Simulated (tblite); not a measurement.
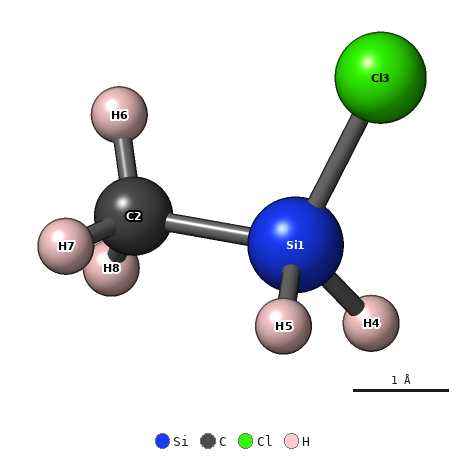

Figure 1. The input geometry (ball-and-stick view, seen at a tilt; atoms are numbered from 1 in the order of the input). Bond lengths as drawn: Cl–Si 2.05 Å, C–H 1.10 to 1.13 Å, C–Si 1.86 Å and H–Si 1.48 to 1.49 Å.

## Run report: CH5ClSi, geometry relaxation

- system: CH5ClSi
- method: GFN2-xTB geometry optimisation, gas phase (tblite 0.8.0)

**Input**
```
{"job": {"kind": "relax", "xc": "GFN2-xTB", "basis": "xTB"}, "charge": 0, "multiplicity": 1}
Si     0.851006    -0.150469    -0.040896
C     -0.994915     0.056601     0.010023
Cl     1.789308     1.659625    -0.262108
H      1.238832    -1.169013    -1.039600
H      1.286535    -0.739744     1.257825
H     -1.311219     1.048942    -0.385040
H     -1.289935    -0.070883     1.089874
H     -1.558782    -0.660474    -0.609670
```

The first line tells a small driver script what to run in tblite; the rest is the geometry in Å.

Run on 1 CPU thread, shared host.

Command:
```bash
OMP_NUM_THREADS=1 python <driver script> task.json out
```

**The program's output**
```
step      E/eV     max force
  0    -299.45104    1.415
  1    -299.52049    0.778
  2    -299.54616    0.495
  3    -299.56421    0.514
  4    -299.58026    0.336
  5    -299.58695    0.213
  6    -299.59247    0.368
  7    -299.59822    0.343
  8    -299.60166    0.182
  9    -299.60367    0.132
 10    -299.60525    0.161
 11    -299.60660    0.170
 12    -299.60745    0.088
 13    -299.60782    0.053
 14    -299.60805    0.056
 15    -299.60832    0.075
 16    -299.60852    0.052
 17    -299.60862    0.020
 18    -299.60865    0.018
 19    -299.60869    0.028
 20    -299.60879    0.053
 21    -299.60897    0.082
 22    -299.60923    0.089
 23    -299.60943    0.055
 24    -299.60953    0.033
 25    -299.60960    0.030
 26    -299.60971    0.056
 27    -299.60999    0.105
 28    -299.61063    0.170
 29    -299.61178    0.230
 30    -299.61307    0.197
 31    -299.61538    0.150
 32    -299.61709    0.129
 33    -299.61931    0.202
 34    -299.62040    0.256
 35    -299.62399    0.267
 36    -299.62726    0.215
 37    -299.62880    0.148
 38    -299.63106    0.124
 39    -299.63287    0.178
 40    -299.63480    0.151
 41    -299.63703    0.123
 42    -299.63796    0.072
 43    -299.63827    0.070
 44    -299.63864    0.090
 45    -299.63902    0.077
 46    -299.63941    0.057
 47    -299.63957    0.046
 48    -299.63968    0.025
 49    -299.63971    0.014
 50    -299.63973    0.016
 51    -299.63974    0.015
 52    -299.63975    0.011
 53    -299.63977    0.011
 54    -299.63978    0.011
 55    -299.63979    0.012
 56    -299.63981    0.010
 57    -299.63982    0.008
 58    -299.63982    0.005
```

**Trajectory as extended XYZ (Å, eV, eV/Å), 30 frames, from step=0 to step=58**
```
8
Properties=species:S:1:pos:R:3:forces:R:3 step=0 energy=-299.45104
Si    0.8510   -0.1505   -0.0409    1.1830  -0.4960   0.2220
C    -0.9949    0.0566    0.0100   -1.3240   0.4360   0.2440
Cl    1.7893    1.6596   -0.2621   -0.2410  -0.5200  -0.0270
H     1.2388   -1.1690   -1.0396    0.0370   0.4080  -0.0190
H     1.2865   -0.7397    1.2578   -0.0280   0.2970  -0.3080
H    -1.3112    1.0489   -0.3850    0.1500  -0.5730   0.6460
H    -1.2899   -0.0709    1.0899   -0.1540   0.3290  -1.2650
H    -1.5588   -0.6605   -0.6097    0.3760   0.1190   0.5070
8
Properties=species:S:1:pos:R:3:forces:R:3 step=2 energy=-299.54616
Si    0.8763   -0.1640   -0.0338   -0.1380  -0.0900   0.0530
C    -1.0175    0.0656    0.0147    0.4500  -0.0830  -0.1880
Cl    1.7816    1.6417   -0.2633   -0.1010  -0.3110  -0.0450
H     1.2413   -1.1560   -1.0424    0.1090   0.1880  -0.1720
H     1.2871   -0.7305    1.2502    0.1080   0.0920   0.0680
H    -1.3094    1.0371   -0.3649   -0.0880   0.1580   0.2430
H    -1.2998   -0.0597    1.0544   -0.4100   0.1770  -0.1170
H    -1.5489   -0.6596   -0.5944    0.0700  -0.1310   0.1590
8
Properties=species:S:1:pos:R:3:forces:R:3 step=4 energy=-299.58026
Si    0.8810   -0.1778   -0.0272   -0.2460  -0.0340  -0.0410
C    -1.0026    0.0661    0.0069    0.1370  -0.0350   0.0110
Cl    1.7713    1.6120   -0.2675    0.0550  -0.0130  -0.0710
H     1.2505   -1.1364   -1.0565    0.1160   0.0480  -0.2070
H     1.2955   -0.7201    1.2524    0.1490  -0.0480   0.2410
H    -1.3136    1.0415   -0.3388    0.0030   0.1870  -0.0670
H    -1.3326   -0.0419    1.0282   -0.2290   0.0360   0.2440
H    -1.5389   -0.6688   -0.5772    0.0160  -0.1410  -0.1100
8
Properties=species:S:1:pos:R:3:forces:R:3 step=6 energy=-299.59247
Si    0.8744   -0.1874   -0.0249    0.0320  -0.0920   0.0710
C    -0.9974    0.0661    0.0067   -0.3320   0.0410   0.1520
Cl    1.7700    1.5986   -0.2733    0.0650   0.0300  -0.0670
H     1.2606   -1.1247   -1.0733    0.0630   0.0620  -0.1100
H     1.3067   -0.7175    1.2645    0.0750  -0.0190   0.0610
H    -1.3137    1.0502   -0.3310    0.0910  -0.0420  -0.1130
H    -1.3574   -0.0322    1.0267   -0.0530  -0.0040   0.0840
H    -1.5324   -0.6785   -0.5749    0.0580   0.0240  -0.0770
8
Properties=species:S:1:pos:R:3:forces:R:3 step=8 energy=-299.60166
Si    0.8680   -0.1999   -0.0184    0.0910  -0.0220   0.0930
C    -1.0098    0.0672    0.0157   -0.1270  -0.0020   0.0920
Cl    1.7734    1.5896   -0.2827    0.0070  -0.0480  -0.0350
H     1.2728   -1.1108   -1.0940   -0.0190   0.1100   0.0440
H     1.3210   -0.7172    1.2786    0.0010   0.0060  -0.1000
H    -1.3082    1.0555   -0.3338    0.0690  -0.1470  -0.0820
H    -1.3820   -0.0251    1.0340   -0.0210  -0.0160  -0.0180
H    -1.5244   -0.6847   -0.5790   -0.0010   0.1190   0.0060
8
Properties=species:S:1:pos:R:3:forces:R:3 step=10 energy=-299.60525
Si    0.8680   -0.2044   -0.0116   -0.0420   0.0600   0.0080
C    -1.0176    0.0665    0.0237    0.1530  -0.0500  -0.0030
Cl    1.7755    1.5841   -0.2883   -0.0040  -0.0470  -0.0180
H     1.2761   -1.0994   -1.0990   -0.0340   0.0830   0.0590
H     1.3268   -0.7177    1.2791    0.0170  -0.0290  -0.0300
H    -1.3024    1.0503   -0.3408    0.0240  -0.0500  -0.0430
H    -1.3930   -0.0240    1.0383   -0.0570  -0.0070   0.0130
H    -1.5226   -0.6807   -0.5811   -0.0560   0.0390   0.0150
8
Properties=species:S:1:pos:R:3:forces:R:3 step=12 energy=-299.60745
Si    0.8671   -0.2041   -0.0059   -0.0470   0.0530  -0.0120
C    -1.0162    0.0634    0.0295    0.0760  -0.0280  -0.0340
Cl    1.7767    1.5774   -0.2934    0.0140   0.0180  -0.0100
H     1.2760   -1.0861   -1.0986   -0.0250   0.0180   0.0120
H     1.3319   -0.7198    1.2772    0.0300  -0.0500   0.0350
H    -1.2964    1.0426   -0.3477    0.0190   0.0250  -0.0010
H    -1.4036   -0.0234    1.0403   -0.0260   0.0070  -0.0040
H    -1.5246   -0.6754   -0.5810   -0.0420  -0.0440   0.0140
8
Properties=species:S:1:pos:R:3:forces:R:3 step=14 energy=-299.60805
Si    0.8659   -0.2018   -0.0044    0.0260   0.0020   0.0260
C    -1.0139    0.0616    0.0294   -0.0540   0.0040  -0.0130
Cl    1.7776    1.5766   -0.2951    0.0160   0.0350  -0.0050
H     1.2746   -1.0818   -1.0977   -0.0200   0.0030  -0.0020
H     1.3345   -0.7227    1.2779    0.0130  -0.0280   0.0020
H    -1.2937    1.0414   -0.3492    0.0220   0.0090   0.0040
H    -1.4073   -0.0227    1.0395    0.0050   0.0110  -0.0260
H    -1.5269   -0.6761   -0.5798   -0.0090  -0.0360   0.0160
8
Properties=species:S:1:pos:R:3:forces:R:3 step=16 energy=-299.60852
Si    0.8660   -0.1993   -0.0015    0.0370  -0.0230   0.0260
C    -1.0146    0.0601    0.0280   -0.0500   0.0130   0.0070
Cl    1.7798    1.5790   -0.2969    0.0000   0.0130   0.0080
H     1.2717   -1.0780   -1.0971   -0.0140   0.0020  -0.0030
H     1.3378   -0.7275    1.2788   -0.0010  -0.0020  -0.0250
H    -1.2899    1.0414   -0.3504    0.0020  -0.0100  -0.0100
H    -1.4100   -0.0213    1.0374    0.0090   0.0130  -0.0120
H    -1.5298   -0.6798   -0.5778    0.0160  -0.0070   0.0070
8
Properties=species:S:1:pos:R:3:forces:R:3 step=18 energy=-299.60865
Si    0.8669   -0.1993    0.0003   -0.0030  -0.0020  -0.0030
C    -1.0160    0.0600    0.0279    0.0110   0.0030   0.0030
Cl    1.7804    1.5800   -0.2971   -0.0080  -0.0020   0.0150
H     1.2703   -1.0765   -1.0972   -0.0100  -0.0010  -0.0040
H     1.3390   -0.7292    1.2784    0.0050  -0.0050  -0.0060
H    -1.2888    1.0411   -0.3517   -0.0090  -0.0050  -0.0150
H    -1.4110   -0.0202    1.0368   -0.0010   0.0140   0.0060
H    -1.5300   -0.6812   -0.5770    0.0140  -0.0030   0.0040
8
Properties=species:S:1:pos:R:3:forces:R:3 step=20 energy=-299.60879
Si    0.8677   -0.1999    0.0017   -0.0370   0.0250  -0.0270
C    -1.0164    0.0604    0.0284    0.0470  -0.0060  -0.0050
Cl    1.7798    1.5807   -0.2953   -0.0080  -0.0070   0.0160
H     1.2679   -1.0754   -1.0978   -0.0040  -0.0050  -0.0080
H     1.3406   -0.7311    1.2770    0.0130  -0.0140   0.0200
H    -1.2890    1.0400   -0.3546   -0.0090   0.0010  -0.0140
H    -1.4117   -0.0174    1.0370   -0.0070   0.0130   0.0120
H    -1.5280   -0.6828   -0.5758    0.0050  -0.0070   0.0060
8
Properties=species:S:1:pos:R:3:forces:R:3 step=22 energy=-299.60923
Si    0.8687   -0.1997    0.0050   -0.0600   0.0460  -0.0460
C    -1.0155    0.0619    0.0294    0.0570  -0.0130  -0.0120
Cl    1.7771    1.5835   -0.2865    0.0000  -0.0110   0.0170
H     1.2574   -1.0718   -1.1007    0.0130  -0.0070  -0.0170
H     1.3476   -0.7400    1.2728    0.0120  -0.0160   0.0400
H    -1.2901    1.0357   -0.3670    0.0000   0.0000  -0.0090
H    -1.4142   -0.0049    1.0373   -0.0060   0.0080   0.0090
H    -1.5201   -0.6901   -0.5697   -0.0160  -0.0070   0.0190
8
Properties=species:S:1:pos:R:3:forces:R:3 step=24 energy=-299.60953
Si    0.8681   -0.1978    0.0060   -0.0060   0.0020  -0.0130
C    -1.0135    0.0627    0.0293   -0.0030  -0.0040  -0.0020
Cl    1.7753    1.5857   -0.2788    0.0090  -0.0010   0.0140
H     1.2497   -1.0695   -1.1033    0.0210   0.0040  -0.0140
H     1.3529   -0.7475    1.2705   -0.0100   0.0050   0.0020
H    -1.2908    1.0322   -0.3766    0.0070  -0.0070  -0.0090
H    -1.4155    0.0050    1.0370    0.0060   0.0060   0.0000
H    -1.5152   -0.6962   -0.5637   -0.0250  -0.0050   0.0220
8
Properties=species:S:1:pos:R:3:forces:R:3 step=26 energy=-299.60971
Si    0.8671   -0.1969    0.0045    0.0390  -0.0360   0.0160
C    -1.0129    0.0625    0.0289   -0.0380   0.0030   0.0050
Cl    1.7756    1.5861   -0.2755    0.0100   0.0040   0.0100
H     1.2500   -1.0689   -1.1052    0.0160   0.0150  -0.0040
H     1.3530   -0.7486    1.2703   -0.0230   0.0180  -0.0310
H    -1.2905    1.0309   -0.3794    0.0040  -0.0070  -0.0110
H    -1.4149    0.0078    1.0369    0.0130   0.0100   0.0020
H    -1.5165   -0.6981   -0.5602   -0.0200  -0.0070   0.0130
8
Properties=species:S:1:pos:R:3:forces:R:3 step=28 energy=-299.61063
Si    0.8654   -0.1960   -0.0002    0.1180  -0.1030   0.0680
C    -1.0122    0.0616    0.0283   -0.1010   0.0110   0.0110
Cl    1.7774    1.5893   -0.2511    0.0040   0.0070  -0.0030
H     1.2490   -1.0605   -1.1183    0.0070   0.0480   0.0240
H     1.3554   -0.7582    1.2639   -0.0520   0.0310  -0.0890
H    -1.2890    1.0200   -0.4046   -0.0100  -0.0210  -0.0020
H    -1.4128    0.0319    1.0383    0.0360   0.0320   0.0010
H    -1.5222   -0.7136   -0.5359   -0.0030  -0.0050  -0.0090
8
Properties=species:S:1:pos:R:3:forces:R:3 step=30 energy=-299.61307
Si    0.8652   -0.1975   -0.0095    0.1270  -0.1120   0.1010
C    -1.0122    0.0596    0.0272   -0.1790   0.0100   0.0120
Cl    1.7807    1.5977   -0.1773   -0.0160  -0.0130  -0.0360
H     1.2422   -1.0311   -1.1557    0.0080   0.0880   0.0520
H     1.3624   -0.7878    1.2391   -0.0690   0.0010  -0.0990
H    -1.2864    0.9839   -0.4821   -0.0300  -0.1100   0.0590
H    -1.4062    0.1091    1.0422    0.1000   0.0750  -0.0780
H    -1.5350   -0.7594   -0.4635    0.0580   0.0610  -0.0120
8
Properties=species:S:1:pos:R:3:forces:R:3 step=32 energy=-299.61709
Si    0.8693   -0.2025   -0.0104   -0.1030   0.0530  -0.0080
C    -1.0149    0.0574    0.0277    0.0010   0.0060  -0.0010
Cl    1.7800    1.6001   -0.1210   -0.0130  -0.0080  -0.0490
H     1.2343   -0.9989   -1.1812    0.0400   0.0460   0.0000
H     1.3671   -0.8142    1.2135   -0.0090  -0.1050   0.0750
H    -1.2870    0.9462   -0.5418   -0.0420  -0.0940   0.0650
H    -1.3990    0.1774    1.0397    0.0880   0.0630  -0.0710
H    -1.5390   -0.7909   -0.4060    0.0390   0.0390  -0.0110
8
Properties=species:S:1:pos:R:3:forces:R:3 step=34 energy=-299.62040
Si    0.8690   -0.2032   -0.0045   -0.1480   0.1240  -0.0740
C    -1.0163    0.0541    0.0285   -0.0190   0.0300  -0.0030
Cl    1.7757    1.6064   -0.0296   -0.0210  -0.0280  -0.0420
H     1.2106   -0.9338   -1.2224    0.0810   0.0220  -0.0240
H     1.3835   -0.8800    1.1738   -0.0160  -0.1220   0.1190
H    -1.2902    0.8717   -0.6450   -0.0290  -0.1820   0.1500
H    -1.3858    0.3062    1.0266    0.0810  -0.0530  -0.2370
H    -1.5357   -0.8467   -0.3070    0.0720   0.2090   0.1110
8
Properties=species:S:1:pos:R:3:forces:R:3 step=36 energy=-299.62726
Si    0.8635   -0.2037   -0.0059   -0.0520   0.0900  -0.0690
C    -1.0174    0.0481    0.0278    0.0630   0.0080   0.0270
Cl    1.7735    1.6019    0.0281   -0.0170   0.0120  -0.0230
H     1.2189   -0.8771   -1.2490    0.0800  -0.0300  -0.0680
H     1.3742   -0.9260    1.1477   -0.0250  -0.1120   0.1080
H    -1.2998    0.8029   -0.7013   -0.0640   0.0170  -0.0210
H    -1.3563    0.3983    1.0029   -0.0340  -0.1240  -0.1100
H    -1.5458   -0.8697   -0.2298    0.0490   0.1390   0.1560
8
Properties=species:S:1:pos:R:3:forces:R:3 step=38 energy=-299.63106
Si    0.8613   -0.2046   -0.0178    0.0880  -0.0030   0.0100
C    -1.0147    0.0482    0.0268   -0.0490   0.0640  -0.0640
Cl    1.7744    1.5991    0.0344   -0.0200   0.0180  -0.0420
H     1.2378   -0.8809   -1.2579    0.0330   0.0140   0.0060
H     1.3615   -0.9213    1.1514   -0.0500  -0.0810   0.0100
H    -1.3060    0.8036   -0.7013   -0.0420  -0.0290   0.0170
H    -1.3496    0.3956    1.0014   -0.0180  -0.0510  -0.0200
H    -1.5538   -0.8652   -0.2165    0.0600   0.0690   0.0840
8
Properties=species:S:1:pos:R:3:forces:R:3 step=40 energy=-299.63480
Si    0.8627   -0.2040   -0.0196    0.1060  -0.0850   0.0300
C    -1.0123    0.0501    0.0219   -0.0280   0.1210   0.0850
Cl    1.7676    1.5992    0.0699    0.0080   0.0400  -0.0230
H     1.2439   -0.8489   -1.2765    0.0310   0.0110   0.0320
H     1.3513   -0.9608    1.1377   -0.0800   0.0040  -0.0890
H    -1.3232    0.7629   -0.7376   -0.0140   0.0000  -0.0330
H    -1.3311    0.4520    0.9835   -0.0240  -0.0880  -0.0640
H    -1.5481   -0.8759   -0.1589    0.0010  -0.0040   0.0610
8
Properties=species:S:1:pos:R:3:forces:R:3 step=42 energy=-299.63796
Si    0.8680   -0.2081   -0.0274   -0.0210  -0.0100  -0.0050
C    -1.0097    0.0550    0.0190    0.0030   0.0000   0.0290
Cl    1.7634    1.5979    0.1019    0.0220   0.0270  -0.0100
H     1.2676   -0.8194   -1.2943    0.0160  -0.0080   0.0310
H     1.3250   -0.9922    1.1215   -0.0330  -0.0050  -0.0630
H    -1.3431    0.7239   -0.7705    0.0290   0.0070  -0.0060
H    -1.3092    0.4960    0.9662   -0.0450   0.0060   0.0090
H    -1.5513   -0.8787   -0.0961    0.0280  -0.0180   0.0150
8
Properties=species:S:1:pos:R:3:forces:R:3 step=44 energy=-299.63864
Si    0.8687   -0.2085   -0.0248   -0.0590   0.0570  -0.0360
C    -1.0096    0.0561    0.0209    0.0110  -0.0180  -0.0050
Cl    1.7642    1.5988    0.1066    0.0150   0.0080   0.0060
H     1.2708   -0.8053   -1.2956    0.0190  -0.0330  -0.0020
H     1.3207   -1.0059    1.1126   -0.0070  -0.0210  -0.0090
H    -1.3428    0.7104   -0.7818    0.0300  -0.0040   0.0240
H    -1.3117    0.5095    0.9606   -0.0370   0.0310   0.0200
H    -1.5495   -0.8806   -0.0779    0.0270  -0.0200   0.0020
8
Properties=species:S:1:pos:R:3:forces:R:3 step=46 energy=-299.63941
Si    0.8659   -0.2049   -0.0247    0.0250   0.0500  -0.0060
C    -1.0097    0.0568    0.0238   -0.0240   0.0030   0.0040
Cl    1.7663    1.6018    0.1079   -0.0010  -0.0210   0.0080
H     1.2703   -0.8028   -1.2941    0.0110  -0.0240  -0.0150
H     1.3198   -1.0138    1.1045   -0.0080  -0.0020  -0.0020
H    -1.3378    0.7059   -0.7853   -0.0030  -0.0150   0.0230
H    -1.3211    0.5156    0.9588   -0.0050   0.0190   0.0000
H    -1.5429   -0.8840   -0.0705    0.0050  -0.0090  -0.0130
8
Properties=species:S:1:pos:R:3:forces:R:3 step=48 energy=-299.63968
Si    0.8660   -0.2021   -0.0285    0.0240   0.0070   0.0050
C    -1.0098    0.0579    0.0245   -0.0070  -0.0010   0.0090
Cl    1.7657    1.6021    0.1141    0.0090  -0.0060   0.0010
H     1.2735   -0.8052   -1.2959    0.0000   0.0000   0.0000
H     1.3146   -1.0165    1.0996   -0.0030   0.0030  -0.0040
H    -1.3404    0.7019   -0.7868   -0.0160  -0.0080   0.0050
H    -1.3196    0.5224    0.9575   -0.0020   0.0020  -0.0080
H    -1.5392   -0.8858   -0.0641   -0.0050   0.0030  -0.0080
8
Properties=species:S:1:pos:R:3:forces:R:3 step=50 energy=-299.63973
Si    0.8669   -0.2016   -0.0292   -0.0040  -0.0030  -0.0020
C    -1.0098    0.0578    0.0246    0.0050  -0.0010  -0.0010
Cl    1.7659    1.6016    0.1165    0.0150   0.0050   0.0020
H     1.2754   -0.8038   -1.2969   -0.0010   0.0010   0.0020
H     1.3123   -1.0182    1.0980    0.0030   0.0000   0.0010
H    -1.3426    0.6988   -0.7881   -0.0100  -0.0030   0.0010
H    -1.3177    0.5259    0.9562   -0.0050   0.0000  -0.0020
H    -1.5395   -0.8859   -0.0607   -0.0020   0.0000  -0.0020
8
Properties=species:S:1:pos:R:3:forces:R:3 step=52 energy=-299.63975
Si    0.8672   -0.2013   -0.0291   -0.0080   0.0010  -0.0030
C    -1.0098    0.0574    0.0249   -0.0010   0.0050  -0.0070
Cl    1.7677    1.6016    0.1174    0.0100   0.0000   0.0030
H     1.2762   -0.8019   -1.2973   -0.0020   0.0000   0.0000
H     1.3117   -1.0196    1.0972    0.0040   0.0020   0.0030
H    -1.3441    0.6964   -0.7888   -0.0040  -0.0010  -0.0030
H    -1.3181    0.5282    0.9550   -0.0030  -0.0040   0.0030
H    -1.5400   -0.8861   -0.0590    0.0030  -0.0030   0.0030
8
Properties=species:S:1:pos:R:3:forces:R:3 step=54 energy=-299.63978
Si    0.8671   -0.2008   -0.0290    0.0000   0.0060   0.0030
C    -1.0100    0.0575    0.0250   -0.0080   0.0050  -0.0050
Cl    1.7703    1.6017    0.1177    0.0020  -0.0110   0.0020
H     1.2757   -0.8018   -1.2972   -0.0030   0.0020   0.0010
H     1.3126   -1.0194    1.0971    0.0000   0.0050  -0.0020
H    -1.3453    0.6959   -0.7887    0.0000   0.0010  -0.0040
H    -1.3199    0.5281    0.9549    0.0030  -0.0070   0.0000
H    -1.5396   -0.8865   -0.0593    0.0060  -0.0020   0.0050
8
Properties=species:S:1:pos:R:3:forces:R:3 step=56 energy=-299.63981
Si    0.8669   -0.1999   -0.0290    0.0010   0.0040   0.0030
C    -1.0105    0.0580    0.0246   -0.0070  -0.0020   0.0010
Cl    1.7729    1.6011    0.1183   -0.0010  -0.0100   0.0000
H     1.2745   -0.8024   -1.2969   -0.0030   0.0040   0.0020
H     1.3138   -1.0182    1.0970   -0.0040   0.0050  -0.0030
H    -1.3466    0.6960   -0.7891    0.0020   0.0000   0.0000
H    -1.3215    0.5270    0.9552    0.0060  -0.0050  -0.0060
H    -1.5385   -0.8870   -0.0598    0.0050   0.0010   0.0030
8
Properties=species:S:1:pos:R:3:forces:R:3 step=58 energy=-299.63982
Si    0.8667   -0.1992   -0.0290   -0.0040  -0.0020  -0.0020
C    -1.0109    0.0582    0.0243    0.0010  -0.0050   0.0020
Cl    1.7743    1.6000    0.1199    0.0020   0.0010   0.0000
H     1.2744   -0.8011   -1.2972   -0.0030   0.0030   0.0000
H     1.3133   -1.0183    1.0961   -0.0030   0.0010   0.0020
H    -1.3479    0.6945   -0.7904    0.0020  -0.0010   0.0030
H    -1.3211    0.5280    0.9545    0.0020   0.0000  -0.0050
H    -1.5379   -0.8876   -0.0578    0.0030   0.0010   0.0000
```

**Results in brief**

| quantity | value |
| --- | --- |
| outcome | converged |
| total energy | −299.6398 eV |
| peak memory | 0.18 GiB |

The GFN2-xTB geometry optimisation behind this (8 atoms in its input) needed 0.38 s of wall time on one thread of Arm Neoverse V2. The machine was shared with other jobs, which can slow a run.
